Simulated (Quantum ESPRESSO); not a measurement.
# Near-edge structure at the Y L₃ edge of YS (Fm-3m)

Aim: the near-edge shape at the Y L₃ edge of YS (Fm-3m), and what the core hole does to it.

Main program and level: Quantum ESPRESSO 7.5; X-ray absorption near-edge structure, plane-wave PAW LDA, one-electron final states by a Lanczos continued fraction.

## (1) The starting structure

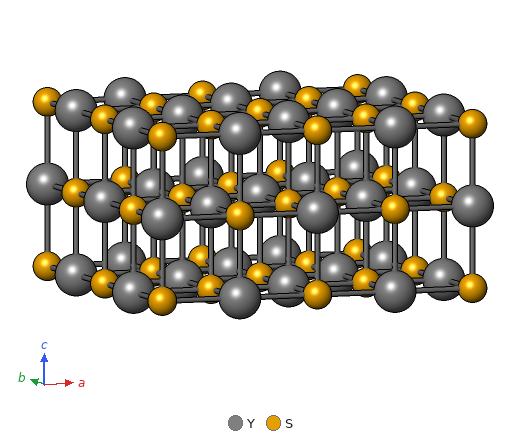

The starting structure, seen slightly off an axis (yttrium grey, sulfur orange). 2×2×1 cells are drawn. This picture shows the conventional cell, with its axes. Some periodic images of atoms are drawn too.

## (2) Ground state of the crystal

The ground state comes first: it tells whether the system has a gap, which decides how the excited electron is treated.

scf.in

```
&control
   calculation='scf', prefix='x', pseudo_dir='../pp', outdir='tmp', tprnfor=.true.
/
&system
   ibrav=0, nat=2, ntyp=2, nbnd=13
   ecutwfc=41, ecutrho=420
   occupations='smearing', smearing='mv', degauss=0.015
/
&electrons
   conv_thr=2.0e-08, electron_maxstep=120
   mixing_beta=0.5
/
ATOMIC_SPECIES
Y3 1.0 Y.lda-spn-kjpaw.UPF
S 1.0 S.lda-nl-kjpaw.UPF
CELL_PARAMETERS angstrom
  0.00000000 2.74365000 2.74365000
  2.74365000 0.00000000 2.74365000
  2.74365000 2.74365000 0.00000000
ATOMIC_POSITIONS crystal
Y3   0.50000000 0.50000000 0.50000000
S    0.00000000 0.00000000 0.00000000
K_POINTS automatic
8 8 8 0 0 0
```

Y.lda-spn-kjpaw.ld1.in

```
&input
   title='Y', zed=39., rel=1, iswitch=3, dft='PZ',
   config='[Kr] 5s2 5p0 4d1'
/
&inputp
   file_pseudopw='Y.lda-spn-kjpaw.UPF', author='',
   lpaw=.true.,
   pseudotype=3,
   lloc=-1,
   rcloc=1.6,
   which_augfun='PSQ',
   rmatch_augfun_nc=.true.,
   nlcc=.true.,
   new_core_ps=.true.,
   rcore=1.2,
   tm=.true.,
   lgipaw_reconstruction=.true., use_paw_as_gipaw=.true.
/
6
4S  1  0  2.00  0.00  1.20  1.40  0.0
5S  2  0  2.00  0.00  1.20  1.40  0.0
4P  2  1  6.00  0.00  1.30  1.60  0.0
5P  3  1  0.00  0.00  1.30  1.60  0.0
4D  3  2  1.00  0.00  1.20  1.80  0.0
4D  3  2  0.00  0.50  1.20  1.80  0.0
```

S.lda-nl-kjpaw.ld1.in

```
&input
   title='S', zed=16., rel=1, iswitch=3, dft='PZ',
   config='[Ne] 3s2 3p4 3d-1'
/
&inputp
   file_pseudopw='S.lda-nl-kjpaw.UPF', author='',
   lpaw=.true.,
   pseudotype=3,
   lloc=2,
   which_augfun='PSQ',
   rmatch_augfun_nc=.true.,
   nlcc=.true.,
   new_core_ps=.true.,
   rcore=1.5,
   tm=.true.,
   lgipaw_reconstruction=.true., use_paw_as_gipaw=.true.
/
5
3S  1  0  2.00  0.00  1.50  1.70  0.0
3S  1  0  0.00  6.00  1.50  1.70  0.0
3P  2  1  4.00  0.00  1.50  1.70  0.0
3P  2  1  0.00  3.00  1.50  1.70  0.0
3D  3  2  0.00  1.50  1.60  1.60  0.0
```

Started as:

```sh
OMP_NUM_THREADS=1 mpirun --oversubscribe --bind-to none -np 4 pw.x -nk 4 -in scf.in > scf.out
```

The program printed:

```text
     [... banner and references ...]
using ibrav=0 with symmetry is DISCOURAGED, use correct ibrav instead

     G-vector sticks info
     --------------------

     Using Slab Decomposition

     bravais-lattice index     =            0
     lattice parameter (alat)  =       7.3323  a.u.
     unit-cell volume          =     278.7486 (a.u.)^3
     number of atoms/cell      =            2
     number of atomic types    =            2
     number of electrons       =        17.00
     number of Kohn-Sham states=           13
     kinetic-energy cutoff     =      41.0000  Ry
     charge density cutoff     =     420.0000  Ry
     scf convergence threshold =      2.0E-08
     mixing beta               =       0.5000
     number of iterations used =            8  plain     mixing
     Exchange-correlation= SLA  PZ   NOGX NOGC
                           (   1   1   0   0   0   0   0)

     celldm(1)=   7.332340  celldm(2)=   0.000000  celldm(3)=   0.000000
     celldm(4)=   0.000000  celldm(5)=   0.000000  celldm(6)=   0.000000

     crystal axes: (cart. coord. in units of alat)
               a(1) = (   0.000000   0.707107   0.707107 )
               a(2) = (   0.707107   0.000000   0.707107 )
               a(3) = (   0.707107   0.707107   0.000000 )

     reciprocal axes: (cart. coord. in units 2 pi/alat)
               b(1) = ( -0.707107  0.707107  0.707107 )
               b(2) = (  0.707107 -0.707107  0.707107 )
               b(3) = (  0.707107  0.707107 -0.707107 )

     ../pp/Y.lda-spn-kjpaw.UPF
     Pseudo is Projector augmented-wave + core cor, Zval = 11.0
     Shape of augmentation charge: PSQ
     Using radial grid of 1223 points,  6 beta functions with:
                l(1) =   0
                l(2) =   0
                l(3) =   1
                l(4) =   1
                l(5) =   2
                l(6) =   2
     Q(r) pseudized with 0 coefficients

     ../pp/S.lda-nl-kjpaw.UPF
     Pseudo is Projector augmented-wave + core cor, Zval =  6.0
     Shape of augmentation charge: PSQ
     Using radial grid of 1151 points,  4 beta functions with:
                l(1) =   0
                l(2) =   0
                l(3) =   1
                l(4) =   1
     Q(r) pseudized with 0 coefficients

     atomic species   valence    mass     pseudopotential
     Y3               11.00     1.00000     Y ( 1.00)
     S                 6.00     1.00000     S ( 1.00)

     48 Sym. Ops., with inversion, found

   Cartesian axes

     site n.     atom                  positions (alat units)
         1        Y3     tau(   1) = (   0.7071068   0.7071068   0.7071068  )
         2        S      tau(   2) = (   0.0000000   0.0000000   0.0000000  )

     number of k points=    29  Marzari-Vanderbilt smearing, width (Ry)=  0.0150
                       cart. coord. in units 2pi/alat
        k(    1) = (   0.0000000   0.0000000   0.0000000), wk =   0.0039062
        k(    2) = (   0.0883883   0.0883883  -0.0883883), wk =   0.0312500
        k(    3) = (   0.1767767   0.1767767  -0.1767767), wk =   0.0312500
        k(    4) = (   0.2651650   0.2651650  -0.2651650), wk =   0.0312500
        k(    5) = (  -0.3535534  -0.3535534   0.3535534), wk =   0.0156250
[...]
k(   27) = (   0.0000000  -0.3535534   0.5303301), wk =   0.0937500
        k(   28) = (  -0.7071068   0.1767767  -0.0000000), wk =   0.0468750
        k(   29) = (  -0.7071068   0.3535534   0.0000000), wk =   0.0234375

     Dense  grid:    40533 G-vectors     FFT dimensions: (  48,  48,  48)

     Smooth grid:     9841 G-vectors     FFT dimensions: (  30,  30,  30)

     Initial potential from superposition of free atoms

     starting charge      16.9965, renormalised to      17.0000
     Starting wfcs are   17 randomized atomic wfcs
     Checking if some PAW data can be deallocated...

     per-process dynamical memory:    36.7 Mb

     Self-consistent Calculation

[...]
iteration #  7     ecut=    41.00 Ry     beta= 0.50
     Davidson diagonalization with overlap
     ethr =  9.28E-09,  avg # of iterations =  1.3

     total energy              =    -339.04009473 Ry
     estimated scf accuracy    <       0.00000040 Ry

     iteration #  8     ecut=    41.00 Ry     beta= 0.50
     Davidson diagonalization with overlap
     ethr =  2.33E-09,  avg # of iterations =  2.3

     End of self-consistent calculation

          k = 0.0000 0.0000 0.0000 (  1243 PWs)   bands (ev):

   -30.9010 -10.8801 -10.8801 -10.8801  -2.7131   8.9576   8.9576   8.9576
    12.1029  12.1029  12.1029  12.9487  12.9487

          k = 0.0884 0.0884-0.0884 (  1254 PWs)   bands (ev):

   -30.8966 -10.9507 -10.8851 -10.8851  -2.5363   8.1335   8.5270   8.5270
    12.2702  12.4117  12.4117  13.6584  13.6584

          k = 0.1768 0.1768-0.1768 (  1239 PWs)   bands (ev):

   -30.8859 -11.1137 -10.8968 -10.8968  -2.0920   6.7372   7.7983   7.7983
    12.6208  13.2066  13.2066  15.2819  15.2819

          k = 0.2652 0.2652-0.2652 (  1239 PWs)   bands (ev):

   -30.8752 -11.2676 -10.9085 -10.9085  -1.6091   5.6333   7.2674   7.2674
    13.3820  14.3293  14.3293  16.0694  17.1305

          k =-0.3536-0.3536 0.3536 (  1224 PWs)   bands (ev):

   -30.8707 -11.3291 -10.9134 -10.9134  -1.3916   5.2086   7.0799   7.0799
    14.3653  14.9941  15.0753  15.0753  18.6694

          k = 0.1768 0.0000 0.0000 (  1251 PWs)   bands (ev):

[...]
k = 0.2652 0.0884-0.0884 (  1245 PWs)   bands (ev):

[...]
k = 0.3536 0.1768-0.1768 (  1247 PWs)   bands (ev):

[...]
k =-0.2652-0.4419 0.4419 (  1225 PWs)   bands (ev):

[...]
k =-0.1768-0.3536 0.3536 (  1234 PWs)   bands (ev):

[...]
k =-0.0884-0.2652 0.2652 (  1241 PWs)   bands (ev):

[...]
k = 0.0000-0.1768 0.1768 (  1249 PWs)   bands (ev):

[...]
k = 0.3536 0.0000 0.0000 (  1243 PWs)   bands (ev):

[...]
k = 0.4419 0.0884-0.0884 (  1240 PWs)   bands (ev):

[...]
k =-0.1768-0.5303 0.5303 (  1231 PWs)   bands (ev):

[...]
k = 0.0000-0.3536 0.3536 (  1243 PWs)   bands (ev):

[...]
k = 0.5303-0.0000 0.0000 (  1246 PWs)   bands (ev):

[...]
k = 0.0000-0.5303 0.5303 (  1234 PWs)   bands (ev):

[...]
k =-0.7071 0.0000 0.0000 (  1234 PWs)   bands (ev):

[...]
k = 0.3536 0.1768 0.0000 (  1248 PWs)   bands (ev):

[...]
k =-0.1768-0.3536 0.5303 (  1218 PWs)   bands (ev):

[...]
k =-0.1768-0.5303 0.7071 (  1240 PWs)   bands (ev):

[...]
k =-0.0884-0.4419 0.6187 (  1228 PWs)   bands (ev):

[...]
k = 0.0000-0.3536 0.5303 (  1230 PWs)   bands (ev):

   -30.8640 -11.1743 -11.0840 -10.9677  -1.7075   6.2447   7.2024   7.2694
    13.3061  13.5290  15.1275  15.5777  16.7654

          k =-0.7071 0.1768-0.0000 (  1230 PWs)   bands (ev):

   -30.8613 -11.1770 -11.0377 -11.0243  -1.9469   6.8961   7.4967   7.6958
    11.0718  14.7254  15.2478  15.9761  16.1211

          k =-0.7071 0.3536 0.0000 (  1232 PWs)   bands (ev):

   -30.8612 -11.1077 -11.1077 -11.0399  -1.8019   6.8790   7.1431   7.1431
    13.1527  13.1527  15.0708  15.7090  16.1308

     the Fermi energy is    12.3215 ev

!    total energy              =    -339.04009484 Ry
     total all-electron energy =     -7559.474550 Ry
     estimated scf accuracy    <          4.5E-10 Ry
     smearing contrib. (-TS)   =      -0.00056533 Ry
     internal energy E=F+TS    =    -339.03952951 Ry

     The total energy is F=E-TS. E is the sum of the following terms:
     one-electron contribution =      -8.81504730 Ry
     hartree contribution      =      13.21543222 Ry
     xc contribution           =     -23.09934289 Ry
     ewald contribution        =     -83.28931699 Ry
     one-center paw contrib.   =    -237.05125455 Ry

     convergence has been achieved in   8 iterations

     Forces acting on atoms (cartesian axes, Ry/au):

     atom    1 type  1   force =    -0.00000000   -0.00000000    0.00000000
     atom    2 type  2   force =    -0.00000000   -0.00000000   -0.00000000

     Total force =     0.000000     Total SCF correction =     0.000000

     XML data file, charge density, pseudopotentials, collected wavefunctions

=------------------------------------------------------------------------------=
   JOB DONE.
=------------------------------------------------------------------------------=
```

It took 4 s on 4 MPI ranks of Intel Xeon Platinum 8488C (Sapphire Rapids), shared host; peak memory 0.1 GiB; 15 s of CPU time.

Absorbing atoms carry a label of their own (element plus a letter or digit), as the spectrum program needs them as separate species.

The mesh shows no gap, so the system is treated as a metal and the core electron is put at the Fermi level (neutral cell).

## (3) Spectrum without a core hole, Y atom 1

This cheap baseline ignores the attraction of the hole: it shows the absorber's empty states as they are in the ground state.

The absorber has 6 S at 2.74 Å (octahedral, site symmetry m-3m).

xspectra.in

```
&input_xspectra
   calculation='xanes_dipole', edge='L3'
   prefix='x', outdir='tmp', xiabs=1, xe0=12.3215
   xonly_plot=.false., x_save_file='xanes.sav'
   xniter=3000, xcheck_conv=20, xerror=0.005
   xcoordcrys=.false., xepsilon(1)=1, xepsilon(2)=0, xepsilon(3)=0
/
&plot
   xnepoint=413, xemin=-10, xemax=45, terminator=.true., cut_occ_states=.true.
   xgamma=0.4
/
&pseudos
   filecore='../Y.wfc'
/
&cut_occ
   cut_desmooth=0.1, cut_stepl=0.05, cut_stepu=0.05, cut_ierror=1e-5
/
7 7 7 0 0 0
```

Started as:

```sh
OMP_NUM_THREADS=1 mpirun --oversubscribe --bind-to none -np 4 xspectra.x -nk 4 -in xspectra.in > xspectra.out
```

The program printed:

```text
     [... banner and references ...]
Reading input_file

     calculation: xanes_dipole

     xepsilon  [cartesian coordinates]:   1.000000   0.000000   0.000000

     xonly_plot: FALSE
        => complete calculation: Lanczos + spectrum plot

     filecore (core-wavefunction file): ../Y.wfc

     main plot parameters:
        cut_occ_states: TRUE
        gamma_mode:  constant
        -> using xgamma [eV]:  0.40
        xemin [eV]: -10.00
        xemax [eV]:  45.00
        xnepoint:  413
        xe0 [eV]:  12.321500 (energy zero read in input file)

[...]
Results of STEP 1 successfully written in x_save_file
     x_save_file name:
     ->  xanes.sav
     x_save_file version:  2

     ... End STEP 1 ...

     ... Begin STEP 2 ...

     The spectrum is calculated using the following parameters:
        xe0 [eV]:   12.3215
        the occupied states are elimintate from the spectrum
        xemin [eV]: -10.00
        xemax [eV]:  45.00
        xnepoint:  413
        constant broadening parameter [eV]:    0.400
        Core level energy [eV]:  -2080.
         (from electron binding energy of neutral atoms in X-ray data booklet)

     Cross-section successfully written in xanes.dat

     ... End STEP 2 ...

                                END JOB XSpectra
```

Run time: 30 s. Hardware: 4 MPI ranks; peak memory 0.1 GiB.

The core hole lives too briefly for so narrow a line (tabulated full width 1.5 eV). The run keeps xgamma small, and the tables are broadened afterwards: Lorentzian half width 0.75 eV up to 4 eV, rising linearly to 1.75 eV at 25 eV (not a setting of the program: the run's 0.4 eV curve was folded afterwards with a further Lorentzian).

The Y L₃ spectrum, Y atom 1, no core hole (energy from the energy zero of the input (xe0, at the border of filled and empty states); intensity scaled to a mean of 1 over the first 20 eV; folded afterwards to Lorentzian half width 0.75 eV up to 4 eV, rising linearly to 1.75 eV at 25 eV; the points at xe0, where the cut of filled states can leave a spike, are interpolated):

```csv
E (eV),intensity
-2.0,0.16
-0.5,0.41
1.0,1.16
2.5,2.27
4.0,1.94
5.5,1.11
7.0,1.08
8.5,1.04
10.0,0.79
11.5,0.76
13.0,0.56
14.5,0.57
16.0,0.66
17.5,0.68
19.0,0.58
20.5,0.51
22.0,0.54
23.5,0.53
25.0,0.56
26.5,0.61
28.0,0.61
29.5,0.56
31.0,0.55
```

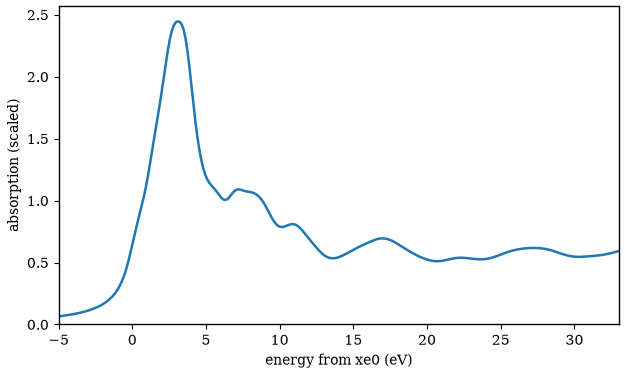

The Y L₃ edge, Y atom 1, no core hole: main maxima at 3.1, 7.2 and 17.0 eV.

Main maxima below 30 eV (height): 3.1 eV (2.45), 7.2 eV (1.09), 17.0 eV (0.70) and 27.2 eV (0.62). At an L edge the dipole rule selects empty d (and weakly s) states on the absorber, and the strong line at the onset measures the empty part of its d band.

## (4) Reference energy of the supercell

The photon energy needs a difference of total energies, so the cell and mesh of the coming hole run are first run without a hole.

scf.in

```
&control
   calculation='scf', prefix='x', pseudo_dir='../pp', outdir='tmp', tprnfor=.true.
/
&system
   ibrav=0, nat=8, ntyp=2, nbnd=42
   ecutwfc=41, ecutrho=420
   occupations='smearing', smearing='mv', degauss=0.015
/
&electrons
   conv_thr=8.0e-08, electron_maxstep=120
   mixing_beta=0.5
/
ATOMIC_SPECIES
Y 1.0 Y.lda-spn-kjpaw.UPF
S 1.0 S.lda-nl-kjpaw.UPF
CELL_PARAMETERS angstrom
  0.00000000 0.00000000 5.48730000
  5.48730000 0.00000000 0.00000000
  0.00000000 5.48730000 0.00000000
ATOMIC_POSITIONS crystal
Y    0.50000000 0.50000000 0.50000000
Y    0.50000000 0.00000000 0.00000000
Y    0.00000000 0.00000000 0.50000000
Y    0.00000000 0.50000000 0.00000000
S    0.00000000 0.00000000 0.00000000
S    0.00000000 0.50000000 0.50000000
S    0.50000000 0.50000000 0.00000000
S    0.50000000 0.00000000 0.50000000
K_POINTS automatic
5 5 5 0 0 0
```

Started as:

```sh
OMP_NUM_THREADS=1 mpirun --oversubscribe --bind-to none -np 4 pw.x -nk 4 -in scf.in > scf.out
```

The program printed:

```text
     [... banner and references ...]
[banner, memory and clock lines left out]
Found identity + (  0.0000  0.5000  0.5000) symmetry
     This is a supercell, fractional translations are disabled
     using ibrav=0 with symmetry is DISCOURAGED, use correct ibrav instead

     G-vector sticks info

     bravais-lattice index     =            0
     lattice parameter (alat)  =      10.3695  a.u.
     unit-cell volume          =    1114.9945 (a.u.)^3
[...]
atom    1 type  1   force =     0.00000000    0.00000000    0.00000000
     atom    2 type  1   force =     0.00000000    0.00000000    0.00000000
     atom    3 type  1   force =     0.00000000    0.00000000    0.00000000
[...]
atom    7 type  2   force =     0.00000000    0.00000000    0.00000000
     atom    8 type  2   force =     0.00000000    0.00000000    0.00000000

     Total force =     0.000000     Total SCF correction =     0.000000

     XML data file, charge density, pseudopotentials, collected wavefunctions
[key lines of the parts left out:]
!    total energy              =   -1356.15753013 Ry
the Fermi energy is    12.4334 ev
convergence has been achieved in   9 iterations
```

Wall time 15 s (4 MPI ranks); peak memory 0.27 GiB; 59 s of CPU time.

Reference energy: -411407.525 eV with the cores included.

## (5) The atom with a core hole

The frozen core must hold the hole, so the absorber gets a data set of its own.

Y.lda-spn-kjpaw-2pch.ld1.in

```
&input
   title='Y', zed=39., rel=1, iswitch=3, dft='PZ',
   config='1s2 2s2 2p5 3s2 3p6 3d10 4s2 4p6 5s2 5p0 4d2'
/
&inputp
   file_pseudopw='Y.lda-spn-kjpaw-2pch.UPF', author='',
   lpaw=.true.,
   pseudotype=3,
   lloc=-1,
   rcloc=1.6,
   which_augfun='PSQ',
   rmatch_augfun_nc=.true.,
   nlcc=.true.,
   new_core_ps=.true.,
   rcore=1.2,
   tm=.true.,
   zval=12,
   lgipaw_reconstruction=.true., use_paw_as_gipaw=.true.
/
6
4S  1  0  2.00  0.00  1.08  1.40  0.0
5S  2  0  2.00  0.00  1.08  1.40  0.0
4P  2  1  6.00  0.00  1.17  1.60  0.0
5P  3  1  0.00  0.00  1.17  1.60  0.0
4D  3  2  2.00  0.00  1.08  1.80  0.0
4D  3  2  0.00  0.50  1.08  1.80  0.0
```

Started as:

```sh
ld1.x < Y.lda-spn-kjpaw-2pch.ld1.in > Y.lda-spn-kjpaw-2pch.ld1.out
```

The program printed:

```text
     [... banner and references ...]
PAW data will be used for GIPAW calculation
     --------------------------- All-electron run ----------------------------

     Y
     scalar relativistic calculation

     atomic number is 39.00
     dft =PZ   lsd =0 sic =0 latt =0  beta=0.20 tr2=1.0E-14
     Exchange-correlation= PZ
                           (   1   1   0   0   0   0   0)
     mesh =1223 r(mesh) = 100.62879 a.u. xmin = -7.00 dx = 0.01250
     1 Ry =  13.60569312 eV, c = 137.03599908

     n l     nl                  e(Ry)          e(Ha)          e(eV)
     1 0     1S 1( 2.00)     -1248.0825      -624.0413    -16981.0280
     2 0     2S 1( 2.00)      -175.5215       -87.7608     -2388.0921
     2 1     2P 1( 5.00)      -157.7862       -78.8931     -2146.7910
[...]
3 2     3D 1(10.00)       -13.0458        -6.5229      -177.4968
[...]
final scf error:  1.2E-16 reached in  37 iterations

     Etot =   -6608.643054 Ry,   -3304.321527 Ha,  -89915.169350 eV

     Ekin =    6785.697014 Ry,    3392.848507 Ha,   92324.111202 eV
     Encl =  -15880.167733 Ry,   -7940.083866 Ha, -216060.688915 eV
     Eh   =    2689.659456 Ry,    1344.829728 Ha,   36594.681158 eV
     Exc  =    -203.831791 Ry,    -101.915895 Ha,   -2773.272796 eV

     normalization and overlap integrals

     s(1S/1S) =  1.000000  <r> =   0.0381  <r2> =    0.0020  r(max) =   0.0247
     s(1S/2S) = -0.007730
     s(1S/3S) = -0.003100
     s(1S/4S) = -0.001233
[...]
s(2S/2S) =  1.000000  <r> =   0.1663  <r2> =    0.0326  r(max) =   0.1404
[...]
s(2P/2P) =  1.000000  <r> =   0.1444  <r2> =    0.0255  r(max) =   0.1121
     s(2P/3P) = -0.001534
     s(2P/4P) = -0.000532
     s(2P/5P) = -0.000128
[...]
Encl =  -15880.167733 Ry,   -7940.083866 Ha, -216060.688915 eV
     Eh   =    2689.659456 Ry,    1344.829728 Ha,   36594.681158 eV
     Exc  =    -203.831791 Ry,    -101.915895 Ha,   -2773.272796 eV

     normalization and overlap integrals

[...]
s(3S/5S) = -0.000138
[...]
s(3P/5P) = -0.000088
     s(3D/3D) =  1.000000  <r> =   0.4522  <r2> =    0.2472  r(max) =   0.3452
     s(3D/4D) = -0.000185
     s(4S/4S) =  1.000000  <r> =   1.2279  <r2> =    1.7121  r(max) =   1.0903
     s(4S/5S) = -0.000075
     s(4P/4P) =  1.000000  <r> =   1.3796  <r2> =    2.1884  r(max) =   1.1900
     s(4P/5P) = -0.000046
     s(5S/5S) =  1.000000  <r> =   3.7456  <r2> =   16.0243  r(max) =   3.1548
     s(5P/5P) =  1.000000  <r> =   5.0986  <r2> =   30.1360  r(max) =   4.1534
     s(4D/4D) =  1.000000  <r> =   2.2513  <r2> =    6.3292  r(max) =   1.5864

     ------------------------ End of All-electron run ------------------------

     ---------------------- Testing the pseudopotential ----------------------

     Y
     scalar relativistic calculation

     atomic number is 39.00   valence charge is 12.00
     dft = SLA  PZ   NOGX NOGC   lsd =0 sic =0 latt =0  beta=0.20 tr2=1.0E-14
     mesh =1223 r(mesh) = 100.62879 xmin = -7.00 dx = 0.01250

     n l     nl             e AE (Ry)        e PS (Ry)    De AE-PS (Ry)
[...]
3 1     5P   1( 0.00)       -0.11376       -0.11375       -0.00000
     3 2     4D   1( 2.00)       -0.29411       -0.29410       -0.00001

     eps = 1.1E-16  iter =  6

     Etot =   -6608.643054 Ry,   -3304.321527 Ha,  -89915.169350 eV
     Etotps =  -282.145005 Ry,    -141.072502 Ha,   -3838.778348 eV

     Ekin =     136.506926 Ry,      68.253463 Ha,    1857.271349 eV
     Encl =    -288.438366 Ry,    -144.219183 Ha,   -3924.403896 eV
     Ehrt =      73.618399 Ry,      36.809199 Ha,    1001.629343 eV
     Ecxc =    -203.831964 Ry,    -101.915982 Ha,   -2773.275144 eV
     (Ecc =      -4.782890 Ry,      -2.391445 Ha,     -65.074540 eV)

     ---------------------- End of pseudopotential test ----------------------
```

Wall time 0.94 s (1 MPI rank); peak memory 0.13 GiB.

(Part 1 of 3 ends here.)

[Banner, clock and machine lines of the logs are left out without a mark of their own.]

[Logs are printed without paths, hosts, clocks, repeated set-up lines and the standing remarks that a program may print on its own settings, such as how far it seeks lower states.]

[Hosts, paths, dates, database ids (printed as entryN), source tags and the programs' standing remarks are cut or masked in the printed files.]

[Lists of maxima count a maximum above −3 eV only where it reaches 4 % of the highest in the window and stands out from its surroundings by 2 % of it (1.5 % where it reaches 55 %); shoulders and weaker maxima are passed over, and of the rest the first, up to two pre-edge ones and the few strongest are named.]
